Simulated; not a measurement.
CH₇NOSi···SiH₄

The calculation's input:

```
crystal:
  periodic: [false, false, false]
  atoms:
    - { symbol: Si, position_ang: [-0.254027, 0.902197, -0.860678] }
    - { symbol: Si, position_ang: [0.132392, -2.60512, -0.728359] }
    - { symbol: H, position_ang: [0.648579, 0.107862, -1.761839] }
    - { symbol: H, position_ang: [-1.647233, 0.38963, -0.734235] }
    - { symbol: O, position_ang: [-0.463734, 2.441903, -1.535258] }
    - { symbol: H, position_ang: [0.287145, -1.536967, 0.242519] }
    - { symbol: "N", position_ang: [0.474936, 0.727401, 0.762412] }
    - { symbol: C, position_ang: [-0.171797, 1.170463, 2.003968] }
    - { symbol: H, position_ang: [-1.058292, -2.348918, -1.605864] }
    - { symbol: H, position_ang: [1.355954, -2.695327, -1.596735] }
    - { symbol: H, position_ang: [-0.060893, -3.935658, -0.052233] }
    - { symbol: H, position_ang: [0.348608, 2.779332, -1.963725] }
    - { symbol: H, position_ang: [1.494702, 0.783765, 0.807609] }
    - { symbol: H, position_ang: [0.170188, 0.556745, 2.859133] }
    - { symbol: H, position_ang: [-1.262016, 1.026183, 1.910239] }
    - { symbol: H, position_ang: [0.005588, 2.236512, 2.253149] }
basis:
  gaussian: { orbitals: "6-31G*" }
hamiltonian:
  xc: revpbe
relax:
  f_tol: 0.03
  max_steps: 50
output:
  orbitals: {}
```

Run with:

```sh
dft run input.yaml --threads 2 --pin off --max-ram 3072MiB --backend cpu --events-out ev --progress --plain --runs-dir out
```

The fields are those of the relaxed geometry.

Computed with RKS revPBE/6-31G*.

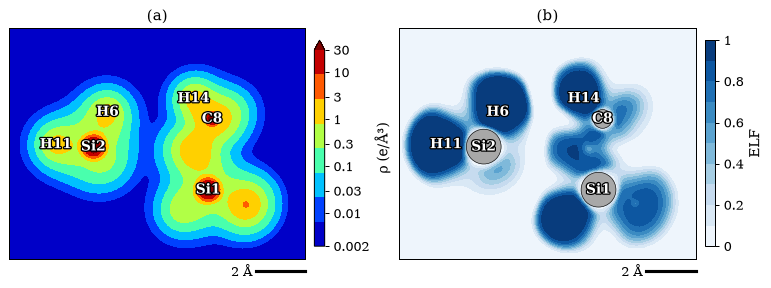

Figure 1. (a) total electron density; (b) ELF on the plane of atoms H6, Si2 and H11. Grey discs cover the atomic cores in the ELF map.

### What do the fields say about this system?

The section cuts through Si, H and C sites. C–H (1.11 Å): the density is about 1.9 e/Å³ at the midpoint; the ELF climbs to about 1 towards the hydrogen, as it does in any bond to H (an ordinary covalent bond to hydrogen). The ELF also peaks beside O5 and N7, away from the bonds: lone-pair regions.

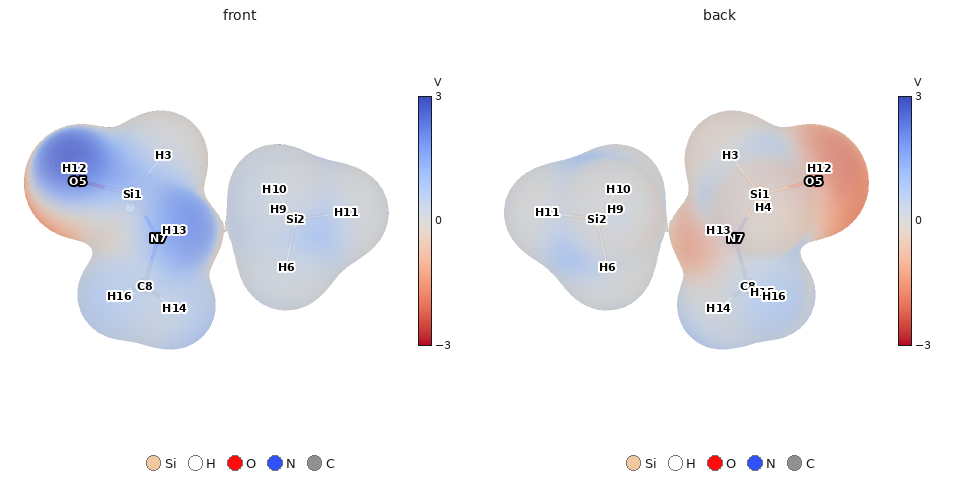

Figure 2. The molecular electrostatic potential painted on the density surface at 0.002 e/bohr³, seen from the front and from behind; the colour scale runs from red (negative) to blue (positive).

### Describe the electrostatic potential map.

The most negative region (about −1.6 V, or −37 kcal/mol for a unit charge) lies over O5, the most positive (about +2.4 V, or +55 kcal/mol for a unit charge) over H12. O5 is a likely acceptor of a hydrogen bond.

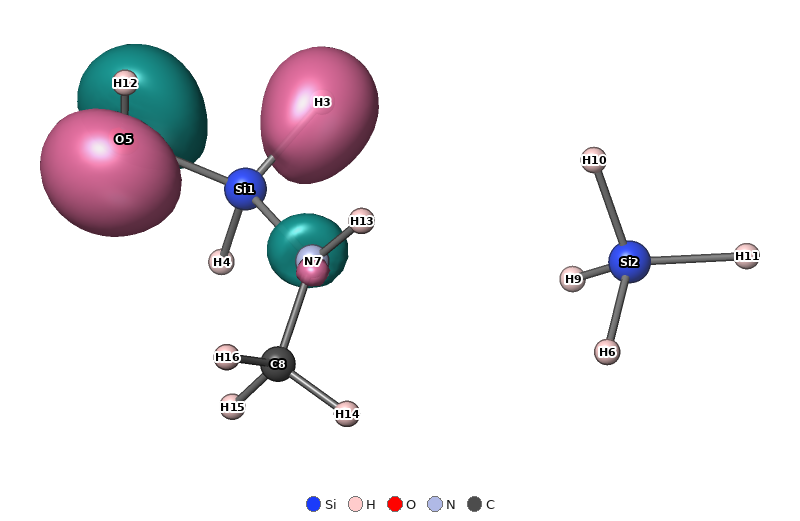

Figure 3. The HOMO−1 at ±0.15 Å⁻³ᐟ² (teal and pink are the two phases), seen at a tilt.

### What is the character of this orbital?

It lies mainly on O5 (about 65 %), Si1 (about 15 %) and H3 (about 10 %). Its energy is −6.82 eV.

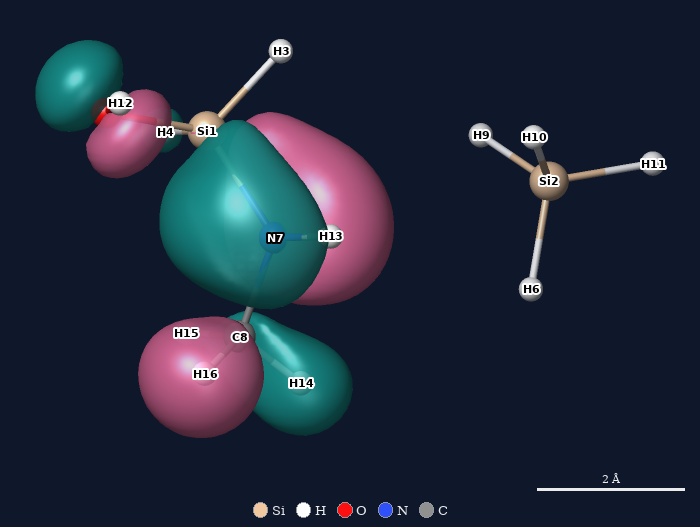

Figure 4. The HOMO at ±0.08 Å⁻³ᐟ² (teal and pink are the two phases), seen at a tilt.

### What is the character of this orbital?

It lies mainly on N7 (about 60 %), C8 (about 10 %) and O5 (about 5 %). Its energy is −5.33 eV.

The revPBE/6-31G* relaxation behind this (16 atoms in its input) took 54 s on 2 threads of Intel Xeon Platinum 8488C (Sapphire Rapids), with a peak memory of 0.18 GiB. The host was shared with other jobs. The program was a development build.
